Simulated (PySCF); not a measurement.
Excited-state calculation, with input and output: C4H4F3N

The run: excited-state calculation of C4H4F3N. Method and program: TDDFT revPBE/def2-SVPD, vertical, gas phase, core orbitals frozen in the response (PySCF 2.14.0).

Some settings of this run were made unusual or wrong on purpose. The geometry comes from this level: GFN2-xTB.

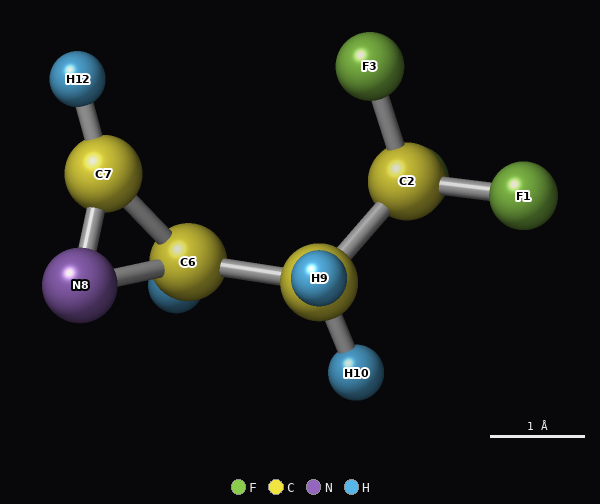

Figure 1. The structure as given in the input (ball-and-stick view, seen on its broad side; atoms are numbered from 1 in the order of the input).

The input:
```
{"job": {"kind": "uv", "xc": "revPBE", "basis": "def2-SVPD", "nstates": 6, "ntriplets": 0, "tda": false, "scf": {"aux": "def2-universal-jfit", "guess": "random", "max_cycle": 52}}, "charge": 0, "multiplicity": 1}
F     -2.538163    -0.379111     0.806642
C     -1.248153    -0.027204     0.902528
F     -1.213662     1.314731     0.845329
F     -0.848682    -0.361839     2.138316
C     -0.395327    -0.668788    -0.175972
C      1.051957    -0.240508    -0.032930
C      1.509469     1.031846    -0.569401
N      1.833637     0.049224    -1.273263
H     -0.792281    -0.359788    -1.145059
H     -0.491689    -1.751865    -0.080847
H      1.586768    -0.695973     0.792681
H      1.547323     2.088591    -0.469334
```

The first line tells a small driver script what to run in PySCF; the rest is the geometry in Å.

Run on 1 CPU thread, shared host.

Launched with:
```bash
OMP_NUM_THREADS=1 python <driver script> task.json out
```

Output:
```
start from random orthonormal orbitals
final grid: 112128 points
cycle   1  E = -455.4422490312  dE = -3.307e+02  |g| = 1.187e+01  |ddm| = 5.488e+03
cycle   2  E = -330.6502929982  dE =  1.248e+02  |g| = 1.270e+01  |ddm| = 1.564e+02
cycle   3  E = -436.5814736415  dE = -1.059e+02  |g| = 9.477e+00  |ddm| = 1.698e+02
cycle   4  E = -481.1022690292  dE = -4.452e+01  |g| = 7.610e+00  |ddm| = 4.776e+01
cycle   5  E = -488.3998449877  dE = -7.298e+00  |g| = 7.315e+00  |ddm| = 2.158e+01
cycle   6  E = -503.3229031727  dE = -1.492e+01  |g| = 4.071e+00  |ddm| = 1.883e+01
cycle   7  E = -495.7698401820  dE =  7.553e+00  |g| = 5.811e+00  |ddm| = 1.204e+01
cycle   8  E = -505.0737532020  dE = -9.304e+00  |g| = 3.007e+00  |ddm| = 1.312e+01
cycle   9  E = -507.6669305462  dE = -2.593e+00  |g| = 1.925e+00  |ddm| = 2.159e+01
cycle  10  E = -508.2009174963  dE = -5.340e-01  |g| = 1.170e+00  |ddm| = 3.630e+00
cycle  11  E = -508.4885836355  dE = -2.877e-01  |g| = 5.448e-01  |ddm| = 1.933e+00
cycle  12  E = -508.5313443680  dE = -4.276e-02  |g| = 2.359e-01  |ddm| = 5.739e-01
cycle  13  E = -508.5409237101  dE = -9.579e-03  |g| = 1.168e-01  |ddm| = 4.467e-01
cycle  14  E = -508.5436711738  dE = -2.747e-03  |g| = 4.999e-02  |ddm| = 2.926e-01
cycle  15  E = -508.5442505290  dE = -5.794e-04  |g| = 1.168e-02  |ddm| = 8.789e-02
cycle  16  E = -508.5442774687  dE = -2.694e-05  |g| = 4.496e-03  |ddm| = 1.971e-02
cycle  17  E = -508.5442813946  dE = -3.926e-06  |g| = 8.770e-04  |ddm| = 5.798e-03
cycle  18  E = -508.5442815260  dE = -1.314e-07  |g| = 3.593e-04  |ddm| = 1.512e-03
cycle  19  E = -508.5442815459  dE = -1.989e-08  |g| = 1.620e-04  |ddm| = 4.982e-04
cycle  20  E = -508.5442815506  dE = -4.655e-09  |g| = 3.243e-05  |ddm| = 1.869e-04
cycle  21  E = -508.5442815507  dE = -1.064e-10  |g| = 2.143e-05  |ddm| = 5.652e-05
converged SCF energy = -508.5442815507

Static polarisability (au): isotropic 54.751, principal 47.816 52.952 63.484

Singlet excitations
state   eV       nm        f      main configurations
  1   4.8551    255.4   0.00054   H->L 0.99
  2   6.5309    189.8   0.01912   H-1->L 0.85
  3   6.8689    180.5   0.01506   H->L+1 0.95
  4   7.1091    174.4   0.00366   H-2->L 0.95
  5   7.3344    169.0   0.00968   H->L+2 0.96
  6   7.4710    166.0   0.00032   H-3->L 0.99
```

Outcome:

- outcome: converged
- total energy: −508.544282 hartree
- HOMO: −6.70 eV
- LUMO: −2.15 eV
- dipole moment: 0.84 D
- mean polarisability: 54.75 a.u.
- lowest excitation: 4.86 eV
- wall time: 32 s
- peak memory: 0.53 GiB

Some settings of this run were drawn to be unusual or wrong. It converged; results that depend on the unusual settings are not reference values.

Hardware: one thread of AMD EPYC 9R14. The machine was shared with other jobs.
